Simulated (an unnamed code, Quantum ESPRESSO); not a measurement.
# Evanescent states of ZrO2, fluorite type, lattice constant set to 5.143 Å, part 3 of 3

How good a tunnel barrier is ZrO2, fluorite type, lattice constant set to 5.143 Å?

Quantum ESPRESSO 7.5; plane-wave DFT, LDA, GBRV ultrasoft pseudopotentials; cross-check by the unnamed code with PAW datasets.

So far. Step 2 (Ground state): The run needed 16 iterations to bring the estimated error under 1e-09 Ry.

## 4. Complex bands with pwcond.x, with nz1 = 1

Level of this step: complex band structure by pwcond; plane-wave DFT, LDA, GBRV ultrasoft pseudopotentials (Quantum ESPRESSO).

A sensitivity test on the input.

Contents of cbs.w.in:

```
&inputcond
  outdir = './out'
  prefixl = 'scf'
  band_file = 'cbs.w'
  ikind = 0
  ewind = 4.0
  epsproj = 1e-05
  nz1 = 1
  energy0 = 7.44
  denergy = -0.24
/
4
  0.00000000 0.00000000 1.00000000
  0.50000000 0.00000000 1.00000000
  0.50000000 0.50000000 1.00000000
  0.25000000 0.00000000 1.00000000
40
```

Started as:

```console
OMP_NUM_THREADS=1 mpirun -n 2 pwcond.x -in cbs.w.in > cbs.w.out
```

Numbers of over 12 decimals in the logs are rounded to 6 here.

Output:

```text
[banner, memory and clock lines left out]
Program PWCOND v.7.5 starts
[citation notice left out]

[...]
./out/scf.save/

[...]
negative rho (up, down):  1.324E-01 0.000E+00
     Reading collected, re-writing distributed wavefunctions

===== INPUT FILE containing the left lead =====

     GEOMETRY:

     lattice parameter (alat)  =       6.8723  a.u.
     the volume                =     459.0037 (a.u.)^3
     the cross section         =      47.2281 (a.u.)^2
     l of the unit cell        =       1.4142 (alat)
     number of atoms/cell      =            6
     number of atomic types    =            2

     crystal axes: (cart. coord. in units of alat)
               a(1) = (  1.0000  0.0000  0.0000 )
               a(2) = (  0.0000  1.0000  0.0000 )
               a(3) = (  0.0000  0.0000  1.4142 )

   Cartesian axes

     site n.     atom                  positions (alat units)
          1        Zr     tau(  1)=(  0.0000  0.0000  1.4142  )
          2        O      tau(  2)=(  0.5000  0.0000  0.3536  )
          3        O      tau(  3)=(  0.0000  0.5000  0.3536  )
          4        Zr     tau(  4)=(  0.5000  0.5000  0.7071  )
          5        O      tau(  5)=(  0.5000  0.0000  1.0607  )
          6        O      tau(  6)=(  0.0000  0.5000  1.0607  )

     nr1s                      =           27
     nr2s                      =           27
     nr3s                      =           40
     nr1sx                     =           27
     nr2sx                     =           27
     nr3sx                     =           40
     nr1                       =           32
     nr2                       =           32
     nr3                       =           45
     nr1x                      =           32
     nr2x                      =           32
     nr3x                      =           45

 _______________________________
  Radii of nonlocal spheres:

     type       ibeta     ang. mom.          radius (alat units)
       Zr         1         0                    0.3247
       Zr         2         0                    0.3247
       Zr         3         1                    0.3247
       Zr         4         1                    0.3247
       Zr         5         2                    0.3247
       Zr         6         2                    0.3247
       O          1         0                    0.1823
       O          2         0                    0.1823
       O          3         1                    0.1823
       O          4         1                    0.1823
       O          5         2                    0.1823
----- General information -----

----- Complex band structure calculation -----

     nrx                       =           27
     nry                       =           27
     nz1                       =            1

     energy0               =         7.4E+00
     denergy               =        -2.4E-01
     nenergy               =         40
     ecut2d                =         4.0E+01
     ewind                 =         4.0E+00
     epsproj               =         1.0E-05

     number of k_|| points=    4
                       cryst. coord.
        k(    1) = (   0.0000000   0.0000000), wk =   0.2500000
        k(    2) = (   0.5000000   0.0000000), wk =   0.2500000
        k(    3) = (   0.5000000   0.5000000), wk =   0.2500000
        k(    4) = (   0.2500000   0.0000000), wk =   0.2500000
----- Information about left lead -----

     nocros                   =           18
     noins                    =           70
     norb                     =          106
     norbf                    =          106
     nrz                      =           40

      iorb      type   ibeta   ang. mom.   m       position (alat)
        1        1       1        0        1   taunew(   1)=(  0.0000  0.0000  0.0000)
        2        1       2        0        1   taunew(   2)=(  0.0000  0.0000  0.0000)
[...]
106        1       6        2        5   taunew( 106)=(  0.0000  0.0000  1.4142)
 ngper, shell number =          145          23
 ngper, n2d =          145         124
---  E-Ef =    7.4400000  k =    0.0000000   0.0000000
---  ie =          1  ik =          1
 Nchannels of the left tip =            4
 Right moving states:
   k1(2pi/a)   k2(2pi/a)   E-Ef (eV)
   0.3839923   0.0000000   7.4400000
   0.4218524   0.0000000   7.4400000
   0.4342518   0.0000000   7.4400000
   0.4342518   0.0000000   7.4400000
 Left moving states:
   k1(2pi/a)   k2(2pi/a)   E-Ef (eV)
  -0.3839924   0.0000000   7.4400000
  -0.4218524   0.0000000   7.4400000
  -0.4342518   0.0000000   7.4400000
  -0.4342518   0.0000000   7.4400000

---  E-Ef =    7.2000000  k =    0.0000000   0.0000000
---  ie =          2  ik =          1
 Nchannels of the left tip =            4
 Right moving states:
   k1(2pi/a)   k2(2pi/a)   E-Ef (eV)
   0.3120031   0.0000000   7.2000000
   0.3120031   0.0000000   7.2000000
   0.3398059   0.0000000   7.2000000
   0.3790836   0.0000000   7.2000000
 Left moving states:
   k1(2pi/a)   k2(2pi/a)   E-Ef (eV)
  -0.3120002   0.0000000   7.2000000
  -0.3120002   0.0000000   7.2000000
  -0.3398061   0.0000000   7.2000000
  -0.3790837   0.0000000   7.2000000
[... further energies and points left out ...]
---  E-Ef =   -1.6800000  k =    0.2500000   0.0000000
---  ie =         39  ik =          4
 Nchannels of the left tip =            3
 Right moving states:
   k1(2pi/a)   k2(2pi/a)   E-Ef (eV)
   0.1959932   0.0000000  -1.6800000
  -0.2660374  -0.0000000  -1.6800000
  -0.3423603  -0.0000000  -1.6800000
 Left moving states:
   k1(2pi/a)   k2(2pi/a)   E-Ef (eV)
  -0.1959932   0.0000000  -1.6800000
   0.2660373  -0.0000000  -1.6800000
   0.3423602  -0.0000000  -1.6800000

---  E-Ef =   -1.9200000  k =    0.2500000   0.0000000
---  ie =         40  ik =          4
 Nchannels of the left tip =            3
 Right moving states:
   k1(2pi/a)   k2(2pi/a)   E-Ef (eV)
   0.1172126   0.0000000  -1.9200000
  -0.3163530  -0.0000000  -1.9200000
  -0.3809267   0.0000000  -1.9200000
 Left moving states:
   k1(2pi/a)   k2(2pi/a)   E-Ef (eV)
  -0.1172126   0.0000000  -1.9200000
   0.3163530  -0.0000000  -1.9200000
   0.3809266  -0.0000000  -1.9200000

[...]
```

The changed values were drawn from a wide range, not chosen for quality; the comparison shows what they did here together.

Beside the run it was changed from:

| quantity | this run | unchanged run | difference |
| --- | --- | --- | --- |
| peak of the smallest κ at the zone centre (Å⁻¹) | 0.259 | 0.262 | -0.0030 |
| peak of the smallest κ at (1/2, 0) (Å⁻¹) | 0.461 | 0.466 | -0.0050 |
| peak of the smallest κ at (1/2, 1/2) (Å⁻¹) | 0.515 | 0.524 | -0.0090 |

The physical values in this table move by up to 1.7 %.

## 5. The same in the unnamed code

As a check, the same structure is run in the unnamed code.

Level of this step: plane-wave DFT, LDA, unnamed-code PAW (unnamed code).

Contents of input.yaml:

```yaml
crystal:
  lattice:
    - [3.6366501756, 0.0, 0.0]
    - [0.0, 3.6366501756, 0.0]
    - [0.0, 0.0, 5.143]
  atoms:
    - { symbol: Zr, position: [0.0, 0.0, 0.0] }
    - { symbol: O, position: [0.5, 0.0, 0.25] }
    - { symbol: O, position: [0.0, 0.5, 0.25] }
    - { symbol: Zr, position: [0.5, 0.5, 0.5] }
    - { symbol: O, position: [0.5, 0.0, 0.75] }
    - { symbol: O, position: [0.0, 0.5, 0.75] }
kpoints:
  mp_grid: { grid: [6, 6, 6] }
hamiltonian:
  xc: lda
scf:
  occupations: { method: fixed }
  convergence: { dr2_threshold: 1.0e-09 }
output:
  transmission:
    leads: [[0, 0]]
    kpoints: [[0, 0], [0.5, 0], [0.5, 0.5], [0.25, 0]]
    e_range: [-1.92, 7.44]
    de: 0.24
```

Started as:

```console
dft run input.yaml --threads 2 --pin off --max-ram 4096MiB --backend cpu --events-out ev --progress --plain --runs-dir out
```

Output:

```text
Engine: dft, x86_64-unknown-linux-gnu
Pseudopotentials: kind: paw
Pseudopotential: Zr, paw, valence charge 12, recommended cutoff 420 eV (normal), Zr.paw
Pseudopotential: O, paw, valence charge 6, recommended cutoff 420 eV (normal), O.paw
Functional definition: SPW92
  exchange = slater_x
  correlation = pw_c
Crystal: 6 atoms, lattice volume = 68.017 Å³
Basis set: ecut = 420 eV, 1297 PW (Γ)
Bands: 30, of which v1, the nominal top of the filled ones, is band 24 counted from 1 (23 counted from 0)
Symmetry: 32 space group operations
Space group: Fm-3m (ITA 225), of the structure as read, at distance tolerance 4.1e-5 Å
k-points: 40 of 216
Non-local potential: Zr, projectors of the file, l = 0: 3, l = 1: 2, l = 2: 2, l = 3: 2
Non-local potential: O, projectors of the file, l = 0: 2, l = 1: 2, l = 2: 1
PAW form: soft (Blöchl's): semilocal exchange-correlation on the pseudo side does not see the compensation charge
PAW frozen core: Zr, regenerated for the run's functional, and the local potential with it (the file was generated under x = pbe(κ = 0.804, μ = 0.219515), c = pbe(β = 0.066725))
PAW frozen core: O, regenerated for the run's functional, and the local potential with it (the file was generated under x = pbe(κ = 0.804, μ = 0.219515), c = pbe(β = 0.066725))
PAW one-centre angular grid: Zr, 590 points (default); XC on 64 Gauss nodes
PAW one-centre angular grid: O, 110 points (default); XC on 64 Gauss nodes
Initial density: superposition of atomic densities (neutral atoms: chi_scale 0, normalization atom), corrected by the library's trained network
Initial wavefunctions: pseudopotential atomic-orbital guess
Functional: x = slater, c = lda
SCF iter   1: F=—  HF=-10386.900557 eV  |F-HF|=—  |Δ(HF+E_count)|=         —  Δρ=1.68e-2  dr2=1.74e-1  ethr=1.77e-3  ⟨swp⟩=3.9  Hψ=4398  notcnv=0  defer=102
preconditioner: auto → Resta (q_TF=auto, 2.574 Å⁻¹)  ε∞=4.4  [insulator: Δε(μ)=2.934 eV  Ē_g=16.182 eV  n_scr=20 (ndim 8)  ℏωp=29.9 eV  f_vac=0.027  ε∞_Penn≈4.4]
SCF iter   2: F=—  HF=-10386.861272 eV  |F-HF|=—  |Δ(HF+E_count)|=   3.93e-2  Δρ=5.52e-3  dr2=1.04e-2  ethr=3.62e-4  ⟨swp⟩=2.0  Hψ=2055  notcnv=0  defer=149
SCF iter   3: F=—  HF=-10386.858830 eV  |F-HF|=—  |Δ(HF+E_count)|=   2.44e-3  Δρ=2.42e-3  dr2=2.51e-3  ethr=2.16e-5  ⟨swp⟩=2.0  Hψ=1753  notcnv=0  defer=158
SCF iter   4: F=—  HF=-10386.858107 eV  |F-HF|=—  |Δ(HF+E_count)|=   7.22e-4  Δρ=3.34e-4  dr2=9.25e-5  ethr=5.23e-6  ⟨swp⟩=2.8  Hψ=1928  notcnv=0  defer=158
SCF iter   5: F=—  HF=-10386.858094 eV  |F-HF|=—  |Δ(HF+E_count)|=   1.30e-5  Δρ=5.04e-5  dr2=2.07e-6  ethr=1.93e-7  ⟨swp⟩=2.2  Hψ=1814  notcnv=0  defer=80
SCF iter   6: F=—  HF=-10386.858095 eV  |F-HF|=—  |Δ(HF+E_count)|=   9.91e-7  Δρ=5.85e-6  dr2=1.60e-8  ethr=4.31e-9  ⟨swp⟩=2.2  Hψ=1678  notcnv=0  defer=80
SCF iter   7: F=-10386.858095 eV  HF=-10386.858095 eV  |F-HF|=2.33e-10  |Δ(HF+E_count)|=   2.06e-8  Δρ=8.61e-7  dr2=2.35e-10  ethr=2.08e-12  ⟨swp⟩=8.6  Hψ=4328  notcnv=0
SCF 1 converged in 7 iterations: F = -10386.858095 eV  dr2 = 2.35e-10
  greatest PAW one-centre occupation: 0.997 electrons in one spin orbital (limit 2), on the Zr atom at site 3 (counted from 0), in its partial waves of l = 0
transmission: 10 of 40 steps passed
transmission: 20 of 40 steps passed
transmission: 30 of 40 steps passed
transmission: 40 of 40 steps passed
SCF converged after 7 iterations
Free energy (F): -10386.858095 eV
Harris-Foulkes:  -10386.858095 eV  (|F-HF|=2.33e-10)
Internal energy: -10386.858095 eV  (E = F + TS)
E sigma→0 (E₀):  -10386.858095 eV
Fermi energy:    11.285088 eV
--- Per-component energies (eV) ---
  E_band       = -158.830731
  E_kinetic    = 1363.902232
  E_local      = -2333.812821  (includes V_loc(G=0)·N_el)
  E_nonlocal   = 358.027816
  E_hartree    = 760.470965
  E_xc         = -613.994067
  E_vxc        = -758.070302  (∫ρ·V_xc dr)
  E_paw        = -6283.485679  (= ΣΔE_a)
  E_vpaw       = -309.830145  (= ΣTr[D̂ρ^β])
  E_aug_tail   = 0.010186  (compensation charges beyond the density's cutoff)
  E_ewald      = -3639.105214
  E_core_change = 1.128488  (= ΣΔE_core)
  E_smearing   = -0.000000  (= −TS)
  E_closure    = 0.000000  (closes the sum)
  Σ components = -10386.858095   (vs F -10386.858095, Δ=0.00e0)
--- Band table (eV; the first three rows and the last of 40) ---
  k-point 0: bands = [... 20 lower, 10.7529, 10.7529, 10.7529, 11.2851, 14.4477, 14.4477, 14.8353, 15.7790, ... 2 higher]
  k-point 1: bands = [... 20 lower, 10.1579, 10.7656, 10.7714, 10.7714, 14.5224, 14.7026, 14.9259, 15.6707, ... 2 higher]
  k-point 2: bands = [... 20 lower, 10.4461, 10.4461, 10.7871, 10.7871, 14.7349, 15.0795, 15.1250, 15.3926, ... 2 higher]
  k-point 39: bands = [... 20 lower, 9.9362, 9.9362, 11.0891, 11.0891, 15.4889, 15.4889, 15.6209, 15.6209, ... 2 higher]
--- Transmission ---
  basis      : 113 plane waves across, 10 finite elements along
  points     : 4, as listed
  energies   : 40 from -1.920000 to 7.440000 eV about the Fermi level, 0.240000 eV apart; the leads are filled to 1.581321 eV, and channels, transmission and decay are at 1.680000 eV
  crystal 0  : O4Zr2, at the sites [0, 0], period 5.1430 Å: whole cells are its period
    offset         : up to 0.0000 Å between an atom of the period and one for which it stands
    channels       : 0.000000e0 a spin
    conductance    : none, the energies end too early or step too widely for 300 K: set another output.transmission.e_range or a lower de, or, where they end at an eighth of basis.ecutwfc, a higher one
    slowest decay  : 0.2615 /Å at (0.0000, 0.0000)
```

Wall time 33 s (2 threads); peak memory 0.48 GiB.

Numbers from this step:

```
free energy                                      : -10386.8581 eV
gap by band count                                : 3.163 eV
symmetry operations                              : 32
slowest decay at the grid energy nearest mid-gap : 0.2615 Å⁻¹
peak of the smallest κ at the zone centre        : 0.2615 Å⁻¹
peak of the smallest κ at (1/2, 0)               : 0.4660 Å⁻¹
peak of the smallest κ at (1/2, 1/2)             : 0.5245 Å⁻¹
peak of the smallest κ at (1/4, 0)               : 0.3214 Å⁻¹
valence top, on the run's zero                   : 11.29 eV
```

K across = (0, 0) in the cell's reciprocal vectors; values within 0.0025 1/Å of each other count once, columns are sorted by size at each energy, a dash where no further value was kept. Im kz of the slowest decaying states against energy, zero at the highest filled level of the SCF mesh:

| energy (eV) | decay 1 (Å⁻¹) | decay 2 (Å⁻¹) | decay 3 (Å⁻¹) |
| --- | --- | --- | --- |
| -1.92 | 0.204 | 0.825 | 1.02 |
| -1.44 | 0.731 | 0.985 | 1.13 |
| -0.72 | 0.446 | 0.933 | 1.06 |
| -0.24 | 0.129 | 0.377 | 0.895 |
| 0.00 | 0.0170 | 0.169 | 0.465 |
| 0.24 | 0.130 | 0.198 | 0.522 |
| 0.72 | 0.213 | 0.235 | 0.596 |
| 1.44 | 0.260 | 0.278 | 0.660 |
| 1.92 | 0.259 | 0.302 | 0.660 |
| 2.40 | 0.236 | 0.316 | 0.578 |
| 3.12 | 0.0727 | 0.152 | 0.320 |
| 3.60 | 0.311 | 0.524 | 0.708 |
| 4.08 | 0.185 | 0.291 | 0.452 |
| 4.80 | 0.233 | 0.318 | 0.360 |
| 5.28 | 0.155 | 0.294 | 0.439 |
| 5.76 | 0.203 | 0.464 | 0.562 |
| 6.24 | 0.476 | 0.555 | 0.621 |
| 6.96 | 0.311 | 0.393 | 0.48 |
| 7.44 | 0.480 | 0.647 | 0.701 |

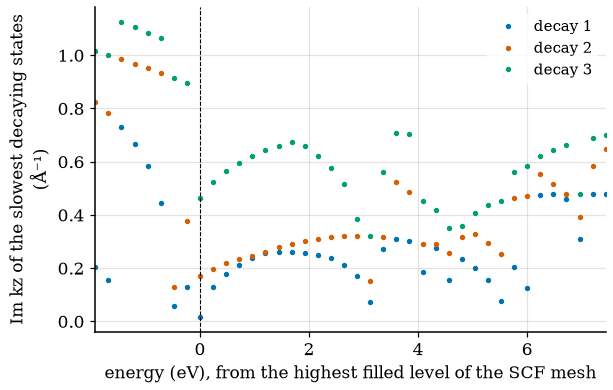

Im kz of the slowest decaying states against energy.

K across = (0, 0) in the cell's reciprocal vectors. The Re kz of states that move upwards by energy, zero at the highest filled level of the SCF mesh:

| energy (eV) | channel 1 (Å⁻¹) | channel 2 (Å⁻¹) | channel 3 (Å⁻¹) | channel 4 (Å⁻¹) |
| --- | --- | --- | --- | --- |
| -0.96 | -0.288 | -0.169 | 0.342 | 0.342 |
| 0.00 | - | - | - | - |
| 0.96 | - | - | - | - |
| 1.92 | - | - | - | - |
| 2.88 | - | - | - | - |
| 4.08 | -0.424 | - | - | - |
| 5.04 | - | - | - | - |
| 6.00 | 0.198 | - | - | - |
| 6.96 | 0.339 | 0.413 | - | - |

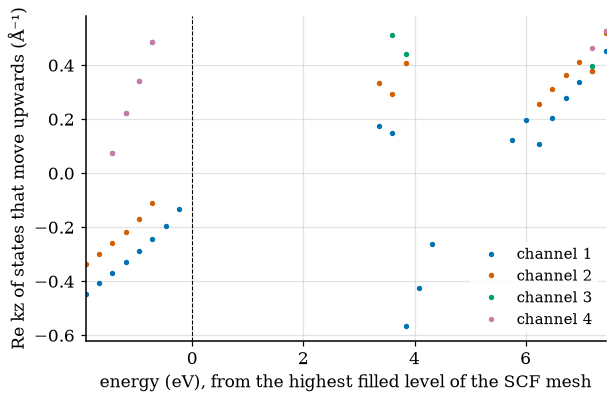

Re kz of states that move upwards against energy.

K across = (1/2, 0) in the cell's reciprocal vectors; values within 0.0025 1/Å of each other count once, columns are sorted by size at each energy, a dash where no further value was kept. The Im kz of the slowest decaying states by energy, zero at the highest filled level of the SCF mesh:

| energy (eV) | decay 1 (Å⁻¹) | decay 2 (Å⁻¹) | decay 3 (Å⁻¹) |
| --- | --- | --- | --- |
| -1.92 | 0.112 | 0.133 | 1.17 |
| -1.44 | 0.186 | 0.385 | 1.13 |
| -0.72 | 0.360 | 0.541 | 1.07 |
| -0.24 | 0.253 | 0.414 | 0.599 |
| 0.00 | 0.315 | 0.432 | 0.619 |
| 0.24 | 0.362 | 0.446 | 0.634 |
| 0.72 | 0.431 | 0.462 | 0.652 |
| 1.44 | 0.463 | 0.498 | 0.652 |
| 1.92 | 0.448 | 0.523 | 0.639 |
| 2.40 | 0.419 | 0.520 | 0.630 |
| 3.12 | 0.329 | 0.414 | 0.647 |
| 3.60 | 0.192 | 0.542 | 0.671 |
| 4.08 | 0.412 | 0.700 | 1.47 |
| 4.80 | 0.262 | 0.414 | 0.746 |
| 5.28 | 0.353 | 0.369 | 0.775 |
| 5.76 | 0.196 | 0.426 | 0.799 |
| 6.24 | 0.331 | 0.457 | 0.817 |
| 6.96 | 0.366 | 0.458 | 0.832 |
| 7.44 | 0.358 | 0.405 | 0.833 |

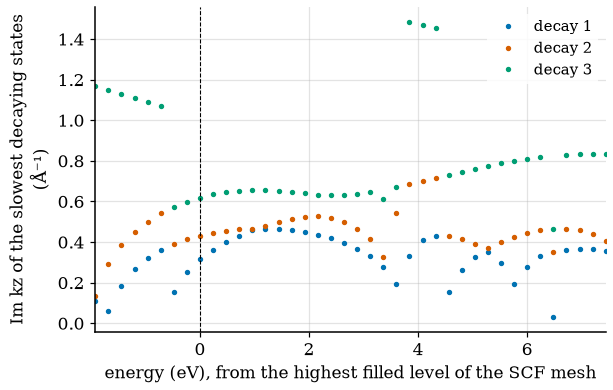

Im kz of the slowest decaying states against energy.

K across = (1/2, 1/2) in the cell's reciprocal vectors; values within 0.0025 1/Å of each other count once, columns are sorted by size at each energy, a dash where no further value was kept. The Im kz of the slowest decaying states by energy, zero at the highest filled level of the SCF mesh:

| energy (eV) | decay 1 (Å⁻¹) | decay 2 (Å⁻¹) | decay 3 (Å⁻¹) |
| --- | --- | --- | --- |
| -0.96 | 0.388 | 0.406 | 0.480 |
| 0.00 | 0.0578 | 0.519 | 0.603 |
| 0.96 | 0.522 | 0.644 | 0.724 |
| 1.92 | 0.486 | 0.766 | 0.807 |
| 2.88 | 0.373 | 0.813 | 0.868 |
| 4.08 | 0.622 | 0.813 | 0.917 |
| 5.04 | 0.509 | 0.762 | 0.771 |
| 6.00 | 0.627 | 0.668 | 0.936 |
| 6.96 | 0.242 | 0.670 | 0.923 |

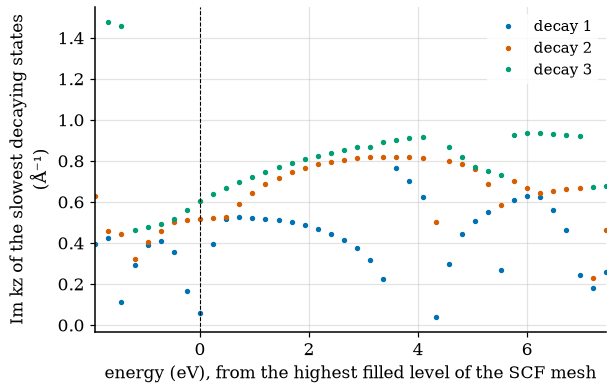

Im kz of the slowest decaying states, plotted against energy.

K across = (1/4, 0) in the cell's reciprocal vectors; values within 0.0025 1/Å of each other count once, columns are sorted by size at each energy, a dash where no further value was kept. The Im kz of the slowest decaying states by energy, zero at the highest filled level of the SCF mesh:

| energy (eV) | decay 1 (Å⁻¹) | decay 2 (Å⁻¹) | decay 3 (Å⁻¹) |
| --- | --- | --- | --- |
| -1.92 | 0.380 | 0.394 | 0.680 |
| -1.44 | 0.0724 | 0.611 | 1.38 |
| -0.72 | 0.308 | 0.516 | 0.752 |
| -0.24 | 0.0910 | 0.137 | 0.410 |
| 0.00 | 0.171 | 0.189 | 0.442 |
| 0.24 | 0.220 | 0.225 | 0.466 |
| 0.72 | 0.274 | 0.283 | 0.498 |
| 1.44 | 0.313 | 0.337 | 0.517 |
| 1.92 | 0.321 | 0.355 | 0.513 |
| 2.40 | 0.313 | 0.360 | 0.495 |
| 3.12 | 0.240 | 0.334 | 0.422 |
| 3.60 | 0.244 | 0.286 | 0.569 |
| 4.08 | 0.0993 | 0.450 | 0.510 |
| 4.80 | 0.241 | 0.372 | 0.484 |
| 5.28 | 0.345 | 0.379 | 0.382 |
| 5.76 | 0.248 | 0.335 | 0.354 |
| 6.24 | 0.183 | 0.304 | 0.396 |
| 6.96 | 0.103 | 0.298 | 0.409 |
| 7.44 | 0.202 | 0.399 | 0.448 |

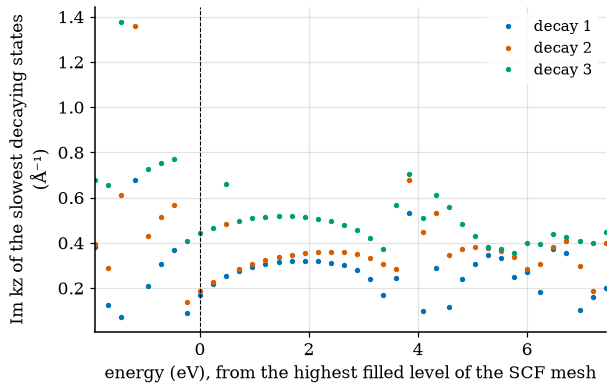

Im kz of the slowest decaying states against energy.

## 6. Worked from the printed numbers

T falls as exp(−2κd). With κ = 0.261 1/Å, 10 Å of barrier pass exp(−2 × 0.261 × 10) = 0.0054 of that channel, interfaces aside.

## 7. Outcome

```yaml
gap_on_the_scf_mesh: 3.17 eV
smallest_kappa_at_mid_gap_among_the_four_k_points_at_the_zone_centre: 0.261 Å⁻¹
peak_of_the_smallest_kappa_in_the_stop_band_at_the_zone_centre: 0.262 Å⁻¹
peak_of_the_smallest_kappa_in_the_stop_band_at_1_over_2_0: 0.466 Å⁻¹
peak_of_the_smallest_kappa_in_the_stop_band_at_1_over_2_1_over_2: 0.524 Å⁻¹
peak_of_the_smallest_kappa_in_the_stop_band_at_1_over_4_0: 0.321 Å⁻¹
energy_of_the_peak_at_the_zone_centre_over_the_highest_filled_level: 1.68 eV
peak_at_the_zone_centre_by_dft: 0.262 Å⁻¹
```

In words: With a gap of 3.17 eV on the mesh, the smallest κ at mid-gap among the four k points, at the zone centre is 0.261 Å⁻¹ (LDA, GBRV ultrasoft). For a barrier with the Fermi level at mid-gap the slowest state found, at the zone centre, loses a factor of ten in probability every 4.4 Å or so. Stop bands away from the zone centre are mostly wider than the gap, so their peaks can lie above the conduction bottom. At the zone centre pwcond's peak is 0.262 and the unnamed code's 0.262 1/Å, 0 % apart. The cell is the a/√2 one, turned by 45°, with two primitive cells, so X along [001] folds onto kz = 0. A semilocal gap is too small, often by a third to a half and by more in narrow-gap crystals, so real barriers decay faster. Spin-orbit coupling is left out; depending on the atoms that carry the levels of interest, it can split and shift them by tens to hundreds of meV.

[Logs are printed without paths, hosts, clocks, repeated set-up lines and the standing remarks that a program may print on its own settings, such as how far it seeks lower states.]

[Hosts, paths, dates, database ids (printed as entryN), source tags and the programs' standing remarks are cut or masked in the printed files.]

[Maps of the electrostatic potential energy from the unnamed code leave out the sawtooth potential of an applied field or a dipole correction, so their vacuum need not be flat; planar profiles and work functions include it.]
